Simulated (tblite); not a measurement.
Geometry relaxation of C$_{6}$H$_{11}$FSSi

C$_{6}$H$_{11}$FSSi, computed with GFN2-xTB geometry optimisation, gas phase (tblite 0.8.0).

It belongs to a series of runs on one base structure; here: C replaced by Si.

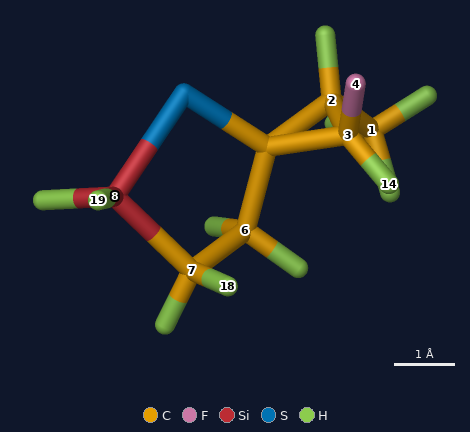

Fig. 1: The starting structure (stick view, seen at a tilt; atoms are numbered from 1 in the order of the input).

### The input
```
{"job": {"kind": "relax", "xc": "GFN2-xTB", "basis": "xTB"}, "charge": 0, "multiplicity": 1}
C     -2.401000    -0.673000    -1.003700
C     -1.496300    -0.955700     0.123200
C     -1.169400     0.097900     1.145800
F     -1.146900    -0.276100     2.462700
C     -0.086700    -0.381100     0.222200
C      0.421100     0.585800    -0.849400
C      1.747600     1.224000    -0.380200
Si     2.836000    -0.135400     0.336400
S      1.200000    -1.450500     0.835600
H     -2.408700     0.383900    -1.287900
H     -3.439400    -0.935300    -0.730800
H     -2.132200    -1.270500    -1.874000
H     -1.655300    -1.962900     0.523200
H     -1.587800     1.092900     1.041900
H     -0.300200     1.391500    -1.055700
H      0.577500     0.039800    -1.774200
H      2.241100     1.750100    -1.196400
H      1.536900     1.946800     0.412900
H      3.581100     0.303100     1.538900
H      3.677600    -0.764500    -0.710600
```

The first line tells a small driver script what to run in tblite; the rest is the geometry in Å.

Machine: 1 CPU thread, shared host.

Run as:
```bash
OMP_NUM_THREADS=1 python <driver script> task.json out
```

### The program's output
```
step      E/eV     max force
  0    -766.53595    1.428
  1    -766.59423    0.379
  2    -766.60625    0.350
  3    -766.61646    0.296
  4    -766.62191    0.226
  5    -766.62902    0.239
  6    -766.63334    0.176
  7    -766.63605    0.113
  8    -766.63731    0.082
  9    -766.63808    0.062
 10    -766.63870    0.071
 11    -766.63937    0.068
 12    -766.63999    0.052
 13    -766.64051    0.045
 14    -766.64094    0.055
 15    -766.64128    0.048
 16    -766.64151    0.036
 17    -766.64169    0.031
 18    -766.64188    0.041
 19    -766.64209    0.045
 20    -766.64229    0.031
 21    -766.64246    0.025
 22    -766.64262    0.027
 23    -766.64280    0.040
 24    -766.64305    0.045
 25    -766.64331    0.045
 26    -766.64357    0.042
 27    -766.64383    0.042
 28    -766.64412    0.043
 29    -766.64442    0.041
 30    -766.64471    0.041
 31    -766.64499    0.036
 32    -766.64531    0.049
 33    -766.64570    0.050
 34    -766.64614    0.051
 35    -766.64661    0.047
 36    -766.64706    0.064
 37    -766.64751    0.059
 38    -766.64791    0.042
 39    -766.64823    0.037
 40    -766.64850    0.037
 41    -766.64876    0.042
 42    -766.64900    0.039
 43    -766.64918    0.033
 44    -766.64932    0.023
 45    -766.64943    0.029
 46    -766.64954    0.025
 47    -766.64966    0.028
 48    -766.64981    0.030
 49    -766.64997    0.035
 50    -766.65013    0.037
 51    -766.65028    0.028
 52    -766.65042    0.033
 53    -766.65057    0.035
 54    -766.65075    0.035
 55    -766.65094    0.033
 56    -766.65114    0.029
 57    -766.65133    0.025
 58    -766.65150    0.028
 59    -766.65163    0.023
 60    -766.65173    0.023
 61    -766.65182    0.025
 62    -766.65191    0.024
 63    -766.65201    0.027
 64    -766.65211    0.023
 65    -766.65219    0.019
 66    -766.65226    0.021
 67    -766.65236    0.030
 68    -766.65249    0.036
 69    -766.65260    0.028
 70    -766.65269    0.023
 71    -766.65276    0.019
 72    -766.65281    0.023
 73    -766.65286    0.021
 74    -766.65290    0.017
 75    -766.65294    0.015
 76    -766.65297    0.012
 77    -766.65301    0.014
 78    -766.65303    0.012
 79    -766.65306    0.012
 80    -766.65309    0.013
 81    -766.65314    0.016
 82    -766.65318    0.015
 83    -766.65321    0.012
 84    -766.65323    0.012
 85    -766.65326    0.013
 86    -766.65329    0.011
 87    -766.65331    0.010
```

### Trajectory as extended XYZ (Å, eV, eV/Å), 11 of the 88 frames kept, from step=0 to step=87
```
20
Properties=species:S:1:pos:R:3:forces:R:3 step=0 energy=-766.53595
C    -2.4010   -0.6730   -1.0037   -1.1410   0.3240  -0.7960
C    -1.4963   -0.9557    0.1232    0.6960  -0.2550   0.9530
C    -1.1694    0.0979    1.1458   -0.0970  -0.3540   0.2430
F    -1.1469   -0.2761    2.4627   -0.0080   0.1620  -0.1930
C    -0.0867   -0.3811    0.2222   -0.6270   0.6250  -0.6880
C     0.4211    0.5858   -0.8494    0.2140   0.4040   0.4050
C     1.7476    1.2240   -0.3802   -0.3930   0.0280  -0.0880
Si    2.8360   -0.1354    0.3364    0.3800  -0.3810   0.1570
S     1.2000   -1.4505    0.8356    0.5200  -0.3780   0.2070
H    -2.4087    0.3839   -1.2879    0.0980  -0.1990   0.0120
H    -3.4394   -0.9353   -0.7308    0.4090   0.0730  -0.0940
H    -2.1322   -1.2705   -1.8740    0.0030   0.0550  -0.0340
H    -1.6553   -1.9629    0.5232    0.3790   0.3110   0.0090
H    -1.5878    1.0929    1.0419    0.0920   0.0390   0.0580
H    -0.3002    1.3915   -1.0557    0.0290  -0.3260   0.1400
H     0.5775    0.0398   -1.7742    0.0860  -0.1560  -0.1500
H     2.2411    1.7501   -1.1964   -0.1570   0.0490   0.0210
H     1.5369    1.9468    0.4129   -0.0520   0.0550  -0.1620
H     3.5811    0.3031    1.5389   -0.2170  -0.1960  -0.3620
H     3.6776   -0.7645   -0.7106   -0.2120   0.1210   0.3620
20
Properties=species:S:1:pos:R:3:forces:R:3 step=9 energy=-766.63808
C    -2.4235   -0.6688   -1.0205    0.0260  -0.0060   0.0130
C    -1.4845   -0.9480    0.1282   -0.0240   0.0040  -0.0030
C    -1.1679    0.0969    1.1546   -0.0140   0.0040   0.0020
F    -1.1335   -0.2588    2.4673    0.0280  -0.0080   0.0070
C    -0.0957   -0.3624    0.2071    0.0010   0.0280  -0.0170
C     0.4267    0.5917   -0.8423    0.0120   0.0380  -0.0290
C     1.7313    1.2311   -0.3763    0.0320   0.0090   0.0160
Si    2.8183   -0.1542    0.3384   -0.0010  -0.0070   0.0120
S     1.2008   -1.4735    0.8355    0.0540   0.0120  -0.0280
H    -2.4052    0.3813   -1.3010   -0.0030   0.0000   0.0200
H    -3.4423   -0.9322   -0.7429    0.0190   0.0000   0.0190
H    -2.1437   -1.2595   -1.8908    0.0120  -0.0190   0.0160
H    -1.5609   -1.9505    0.5329   -0.0150  -0.0170  -0.0280
H    -1.5727    1.0993    1.0584    0.0230   0.0130  -0.0090
H    -0.3197    1.3621   -1.0431   -0.0450   0.0010  -0.0420
H     0.6004    0.0356   -1.7679   -0.0040  -0.0110   0.0090
H     2.2107    1.7576   -1.1993   -0.0120   0.0080  -0.0030
H     1.5206    1.9692    0.3987   -0.0230   0.0160   0.0020
H     3.5653    0.2688    1.5151   -0.0310  -0.0380   0.0200
H     3.6703   -0.7751   -0.6722   -0.0350  -0.0280   0.0240
20
Properties=species:S:1:pos:R:3:forces:R:3 step=17 energy=-766.64169
C    -2.4214   -0.6690   -1.0173    0.0080  -0.0020   0.0140
C    -1.4810   -0.9456    0.1282   -0.0160   0.0000   0.0180
C    -1.1620    0.0979    1.1555    0.0050   0.0070   0.0010
F    -1.1168   -0.2569    2.4681    0.0130  -0.0060   0.0020
C    -0.0941   -0.3571    0.2024    0.0000  -0.0030  -0.0180
C     0.4248    0.5973   -0.8478    0.0200   0.0040  -0.0230
C     1.7266    1.2407   -0.3765    0.0200   0.0060   0.0050
Si    2.8131   -0.1472    0.3397   -0.0110  -0.0170   0.0110
S     1.2011   -1.4738    0.8192    0.0070  -0.0200   0.0000
H    -2.4046    0.3813   -1.2968   -0.0150  -0.0090  -0.0070
H    -3.4378   -0.9349   -0.7338    0.0050   0.0050  -0.0070
H    -2.1387   -1.2644   -1.8837   -0.0140   0.0100   0.0010
H    -1.5536   -1.9523    0.5226   -0.0030  -0.0070   0.0160
H    -1.5615    1.1025    1.0601   -0.0070   0.0030   0.0010
H    -0.3290    1.3580   -1.0627    0.0080   0.0080   0.0000
H     0.6060    0.0337   -1.7669    0.0120  -0.0090  -0.0210
H     2.2068    1.7678   -1.1984    0.0000   0.0100  -0.0060
H     1.5109    1.9797    0.3967   -0.0150   0.0020   0.0060
H     3.5498    0.2463    1.5320   -0.0160   0.0040   0.0090
H     3.6565   -0.7932   -0.6607    0.0000   0.0150  -0.0030
20
Properties=species:S:1:pos:R:3:forces:R:3 step=26 energy=-766.64357
C    -2.4277   -0.6699   -1.0105   -0.0060   0.0060   0.0080
C    -1.4809   -0.9439    0.1305   -0.0340   0.0140   0.0110
C    -1.1490    0.1014    1.1522    0.0040  -0.0020  -0.0010
F    -1.0826   -0.2565    2.4634   -0.0080   0.0090   0.0030
C    -0.0919   -0.3578    0.1887   -0.0150  -0.0250  -0.0300
C     0.4326    0.5942   -0.8615   -0.0050   0.0010  -0.0180
C     1.7267    1.2422   -0.3757   -0.0060   0.0080   0.0120
Si    2.8053   -0.1480    0.3483    0.0000   0.0080  -0.0020
S     1.1961   -1.4858    0.7985    0.0140  -0.0090   0.0020
H    -2.4167    0.3801   -1.2914    0.0090  -0.0030  -0.0050
H    -3.4438   -0.9357   -0.7265    0.0060  -0.0140   0.0130
H    -2.1461   -1.2654   -1.8773   -0.0160   0.0140   0.0040
H    -1.5542   -1.9479    0.5336    0.0100   0.0080  -0.0200
H    -1.5543    1.1045    1.0643    0.0190   0.0000  -0.0040
H    -0.3187    1.3549   -1.0834   -0.0200   0.0010  -0.0060
H     0.6260    0.0330   -1.7795   -0.0050  -0.0270  -0.0070
H     2.2108    1.7776   -1.1906    0.0070  -0.0130   0.0070
H     1.4929    1.9768    0.3960    0.0110   0.0090   0.0260
H     3.5181    0.2380    1.5566    0.0060   0.0060   0.0060
H     3.6524   -0.7811   -0.6560    0.0280   0.0080   0.0030
20
Properties=species:S:1:pos:R:3:forces:R:3 step=35 energy=-766.64661
C    -2.4529   -0.6652   -0.9945    0.0130  -0.0020  -0.0090
C    -1.4862   -0.9391    0.1303   -0.0360   0.0260   0.0010
C    -1.1205    0.1065    1.1416   -0.0080  -0.0140  -0.0040
F    -1.0306   -0.2450    2.4534   -0.0130  -0.0010  -0.0010
C    -0.0901   -0.3693    0.1583   -0.0090  -0.0420  -0.0180
C     0.4398    0.5824   -0.8886    0.0040  -0.0010   0.0070
C     1.7167    1.2394   -0.3662    0.0110   0.0110  -0.0150
Si    2.7969   -0.1458    0.3654    0.0010   0.0160  -0.0030
S     1.1947   -1.5125    0.7458    0.0270  -0.0260   0.0040
H    -2.4464    0.3837   -1.2808   -0.0160  -0.0040   0.0360
H    -3.4633   -0.9402   -0.6970    0.0260   0.0300   0.0120
H    -2.1813   -1.2578   -1.8661   -0.0090  -0.0130  -0.0060
H    -1.5581   -1.9434    0.5353    0.0060   0.0440  -0.0120
H    -1.5081    1.1175    1.0589   -0.0010  -0.0230  -0.0160
H    -0.3163    1.3321   -1.1323    0.0020   0.0090   0.0180
H     0.6577    0.0181   -1.8001    0.0150  -0.0040   0.0180
H     2.2206    1.7830   -1.1624   -0.0090   0.0170  -0.0270
H     1.4664    1.9658    0.4090   -0.0300  -0.0120  -0.0110
H     3.4684    0.2344    1.5987    0.0070   0.0030   0.0130
H     3.6875   -0.7337   -0.6286    0.0180  -0.0140   0.0110
20
Properties=species:S:1:pos:R:3:forces:R:3 step=44 energy=-766.64932
C    -2.4733   -0.6559   -0.9815    0.0110  -0.0030   0.0050
C    -1.4873   -0.9356    0.1245   -0.0090  -0.0020   0.0080
C    -1.0941    0.1052    1.1286   -0.0140  -0.0100  -0.0020
F    -1.0038   -0.2404    2.4420    0.0080  -0.0060  -0.0030
C    -0.0822   -0.3881    0.1340   -0.0070  -0.0220   0.0010
C     0.4494    0.5667   -0.9083   -0.0040  -0.0040   0.0080
C     1.7092    1.2394   -0.3654    0.0110  -0.0030  -0.0010
Si    2.7963   -0.1359    0.3790   -0.0030   0.0010   0.0030
S     1.2078   -1.5391    0.6963    0.0040   0.0030   0.0110
H    -2.4757    0.3950   -1.2607    0.0120  -0.0110   0.0090
H    -3.4767   -0.9300   -0.6612    0.0120   0.0180   0.0030
H    -2.2208   -1.2490   -1.8587   -0.0130   0.0170  -0.0080
H    -1.5666   -1.9360    0.5354    0.0100   0.0040  -0.0050
H    -1.4665    1.1211    1.0408   -0.0010  -0.0050   0.0020
H    -0.3108    1.3095   -1.1590   -0.0050  -0.0050  -0.0220
H     0.6897    0.0018   -1.8131   -0.0100   0.0130  -0.0050
H     2.2128    1.7975   -1.1521    0.0030   0.0050  -0.0020
H     1.4291    1.9545    0.4103    0.0080   0.0010  -0.0080
H     3.4289    0.2335    1.6372   -0.0120   0.0110   0.0010
H     3.7293   -0.7036   -0.5881   -0.0010  -0.0020   0.0050
20
Properties=species:S:1:pos:R:3:forces:R:3 step=52 energy=-766.65042
C    -2.4784   -0.6490   -0.9749    0.0100   0.0070   0.0200
C    -1.4847   -0.9430    0.1210   -0.0020   0.0090   0.0010
C    -1.0843    0.0976    1.1230   -0.0120  -0.0100  -0.0040
F    -0.9884   -0.2481    2.4360    0.0090   0.0020  -0.0060
C    -0.0784   -0.3984    0.1236   -0.0020  -0.0020  -0.0050
C     0.4510    0.5590   -0.9185    0.0070  -0.0010   0.0010
C     1.7055    1.2384   -0.3699    0.0070  -0.0040   0.0010
Si    2.7944   -0.1301    0.3867   -0.0100   0.0060   0.0030
S     1.2138   -1.5461    0.6876   -0.0040   0.0060  -0.0090
H    -2.4698    0.4048   -1.2428   -0.0010  -0.0110  -0.0040
H    -3.4806   -0.9109   -0.6409    0.0090   0.0080  -0.0160
H    -2.2470   -1.2347   -1.8634   -0.0020   0.0080   0.0320
H    -1.5653   -1.9423    0.5350    0.0030   0.0100  -0.0310
H    -1.4541    1.1147    1.0353   -0.0040  -0.0130   0.0120
H    -0.3123    1.2962   -1.1774    0.0010   0.0000   0.0130
H     0.6980   -0.0021   -1.8238    0.0020  -0.0130   0.0070
H     2.2097    1.8010   -1.1536    0.0040  -0.0140  -0.0010
H     1.4204    1.9525    0.4052   -0.0070  -0.0020  -0.0130
H     3.4005    0.2479    1.6558   -0.0030   0.0090  -0.0070
H     3.7447   -0.6964   -0.5641   -0.0040   0.0070   0.0080
20
Properties=species:S:1:pos:R:3:forces:R:3 step=61 energy=-766.65182
C    -2.4879   -0.6310   -0.9605    0.0070  -0.0040   0.0010
C    -1.4824   -0.9488    0.1170    0.0070   0.0010  -0.0070
C    -1.0670    0.0845    1.1198   -0.0110  -0.0160   0.0010
F    -0.9493   -0.2635    2.4300   -0.0020  -0.0010   0.0050
C    -0.0743   -0.4099    0.1069    0.0020  -0.0030   0.0000
C     0.4554    0.5456   -0.9355   -0.0020   0.0040  -0.0020
C     1.6997    1.2350   -0.3786    0.0080   0.0010   0.0040
Si    2.7852   -0.1203    0.4044    0.0030   0.0010   0.0030
S     1.2193   -1.5601    0.6625   -0.0070   0.0040  -0.0090
H    -2.4641    0.4238   -1.2233   -0.0060  -0.0130  -0.0070
H    -3.4897   -0.8768   -0.6135    0.0060   0.0060  -0.0070
H    -2.2793   -1.2171   -1.8534   -0.0070   0.0050  -0.0010
H    -1.5614   -1.9558    0.5111   -0.0080   0.0210   0.0100
H    -1.4417    1.1004    1.0385    0.0090  -0.0130   0.0200
H    -0.3104    1.2769   -1.2014   -0.0100   0.0090  -0.0050
H     0.7126   -0.0189   -1.8354   -0.0020  -0.0090  -0.0030
H     2.2131    1.7932   -1.1590   -0.0040  -0.0080  -0.0090
H     1.3990    1.9528    0.3865    0.0050   0.0130  -0.0050
H     3.3532    0.2779    1.6843    0.0040  -0.0010   0.0090
H     3.7650   -0.6770   -0.5202    0.0080   0.0020   0.0010
20
Properties=species:S:1:pos:R:3:forces:R:3 step=70 energy=-766.65269
C    -2.4904   -0.6220   -0.9588   -0.0030  -0.0020   0.0060
C    -1.4828   -0.9500    0.1144    0.0010   0.0010  -0.0050
C    -1.0605    0.0733    1.1252   -0.0230  -0.0040   0.0000
F    -0.9364   -0.2899    2.4312    0.0010  -0.0100  -0.0040
C    -0.0738   -0.4137    0.1031    0.0060   0.0000   0.0080
C     0.4539    0.5421   -0.9400    0.0010  -0.0030  -0.0010
C     1.6993    1.2346   -0.3885    0.0060   0.0030   0.0010
Si    2.7824   -0.1113    0.4157   -0.0030   0.0030  -0.0090
S     1.2243   -1.5643    0.6456   -0.0090  -0.0150   0.0100
H    -2.4579    0.4318   -1.2243    0.0020  -0.0100   0.0020
H    -3.4928   -0.8558   -0.6065   -0.0060   0.0030   0.0050
H    -2.2968   -1.2111   -1.8532    0.0140   0.0010   0.0100
H    -1.5667   -1.9579    0.5051    0.0030   0.0110  -0.0060
H    -1.4358    1.0897    1.0621    0.0110   0.0070  -0.0080
H    -0.3122    1.2711   -1.2114   -0.0050   0.0070   0.0080
H     0.7119   -0.0283   -1.8358   -0.0010   0.0000  -0.0170
H     2.2160    1.7776   -1.1774    0.0000  -0.0020  -0.0060
H     1.4003    1.9671    0.3630    0.0020   0.0070   0.0020
H     3.3331    0.2923    1.7019   -0.0100   0.0000   0.0060
H     3.7799   -0.6646   -0.4914    0.0120   0.0020  -0.0040
20
Properties=species:S:1:pos:R:3:forces:R:3 step=78 energy=-766.65303
C    -2.4929   -0.6190   -0.9564    0.0040   0.0010   0.0000
C    -1.4832   -0.9493    0.1132    0.0040  -0.0010   0.0010
C    -1.0572    0.0692    1.1263   -0.0060  -0.0020   0.0010
F    -0.9321   -0.3043    2.4294    0.0040   0.0080   0.0040
C    -0.0731   -0.4160    0.1004    0.0040  -0.0030   0.0070
C     0.4535    0.5409   -0.9425   -0.0030   0.0000   0.0000
C     1.6999    1.2345   -0.3938    0.0010  -0.0010  -0.0010
Si    2.7798   -0.1097    0.4190   -0.0020   0.0090  -0.0040
S     1.2245   -1.5681    0.6397    0.0060  -0.0090  -0.0040
H    -2.4562    0.4340   -1.2236   -0.0010   0.0000  -0.0030
H    -3.4957   -0.8474   -0.6010    0.0060  -0.0040  -0.0030
H    -2.3003   -1.2107   -1.8491   -0.0070   0.0010  -0.0010
H    -1.5679   -1.9576    0.5020    0.0020   0.0010   0.0000
H    -1.4261    1.0882    1.0693   -0.0020   0.0010  -0.0030
H    -0.3139    1.2693   -1.2119   -0.0020   0.0100   0.0060
H     0.7103   -0.0285   -1.8397   -0.0040   0.0010  -0.0050
H     2.2179    1.7709   -1.1868    0.0020  -0.0070  -0.0010
H     1.4026    1.9742    0.3516    0.0030  -0.0060   0.0020
H     3.3139    0.2955    1.7121   -0.0060   0.0000   0.0020
H     3.7911   -0.6556   -0.4780   -0.0030   0.0000   0.0030
20
Properties=species:S:1:pos:R:3:forces:R:3 step=87 energy=-766.65331
C    -2.4937   -0.6170   -0.9540    0.0010   0.0020   0.0010
C    -1.4814   -0.9496    0.1126   -0.0010  -0.0030   0.0030
C    -1.0507    0.0661    1.1270   -0.0030  -0.0010  -0.0040
F    -0.9228   -0.3077    2.4298    0.0010   0.0010  -0.0040
C    -0.0707   -0.4190    0.0972   -0.0010  -0.0050  -0.0030
C     0.4515    0.5411   -0.9449   -0.0020   0.0030  -0.0010
C     1.7008    1.2327   -0.4001    0.0020  -0.0030   0.0020
Si    2.7765   -0.1080    0.4237    0.0000   0.0050  -0.0030
S     1.2277   -1.5754    0.6243   -0.0040  -0.0060  -0.0010
H    -2.4549    0.4353   -1.2232   -0.0030   0.0020   0.0020
H    -3.4955   -0.8426   -0.5942    0.0000   0.0010  -0.0030
H    -2.3076   -1.2099   -1.8474    0.0010  -0.0020   0.0040
H    -1.5667   -1.9585    0.4995    0.0020  -0.0030   0.0040
H    -1.4166    1.0863    1.0714   -0.0040   0.0000  -0.0010
H    -0.3167    1.2716   -1.2060   -0.0040   0.0090  -0.0010
H     0.7018   -0.0247   -1.8462    0.0010   0.0010  -0.0010
H     2.2213    1.7615   -1.1966   -0.0020  -0.0010   0.0070
H     1.4060    1.9771    0.3416    0.0040   0.0020  -0.0060
H     3.2855    0.2982    1.7265    0.0050   0.0020   0.0010
H     3.8012   -0.6471   -0.4611    0.0050  -0.0040   0.0040
```

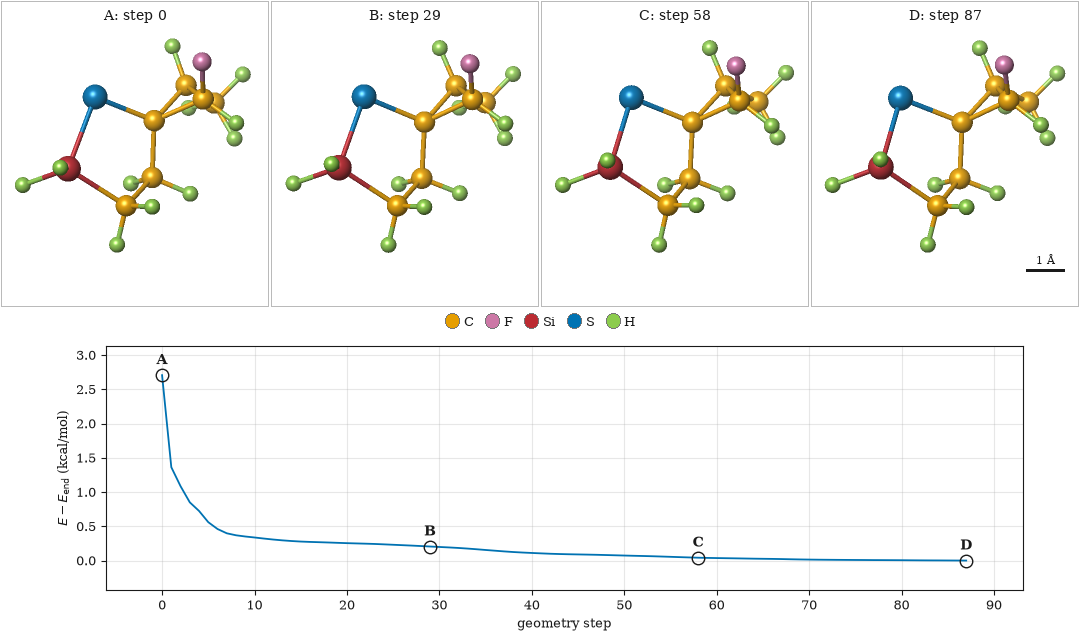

Fig. 2: Frames of the relaxation (ball-and-stick view, seen at a tilt) above the curves, on which the letters mark them (steps are counted from 0).

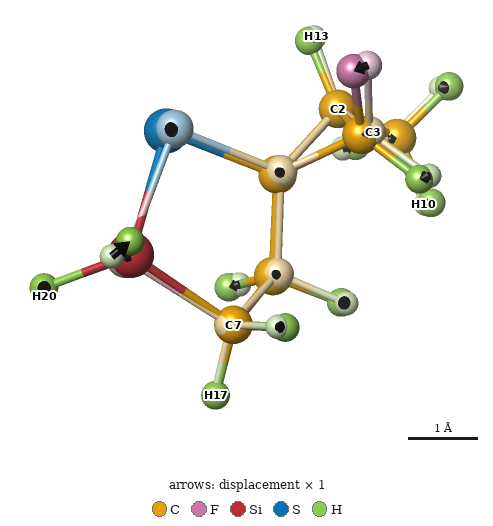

Fig. 3: Start (faint) and end (solid) with the displacements as black arrows, at true length (ball-and-stick view, seen at a tilt). The two geometries are laid on each other by the best rigid fit. After 87 geometry steps the energy has fallen by 2.71 kcal/mol. Largest force component: 1.1 eV/Å at the start, 0.009 eV/Å at the end. The atom that moves furthest after the best rigid fit is H19 (0.35 Å). Largest moves by element: H 0.35 Å, S 0.25 Å, F 0.23 Å, C 0.13 Å, Si 0.11 Å. Distances before and after: C1–C2 1.473 → 1.508 Å, C5–S9 1.782 → 1.817 Å, Si8–H19 1.481 → 1.456 Å, C7–Si8 1.883 → 1.906 Å. Among the angles that change: C2–C5–C6 120.0° → 123.7°, C5–C2–H13 117.2° → 113.9°, C5–S9–Si8 95.9° → 93.1°. (Atoms are counted from 1 in the order of the input.)

### Key numbers

| quantity | value |
| --- | --- |
| outcome | converged |
| total energy | −766.6533 eV |
| wall time | 1.3 s |
| peak memory | 0.18 GiB |

Hardware: one thread of Arm Neoverse N1. The machine was shared with other jobs.
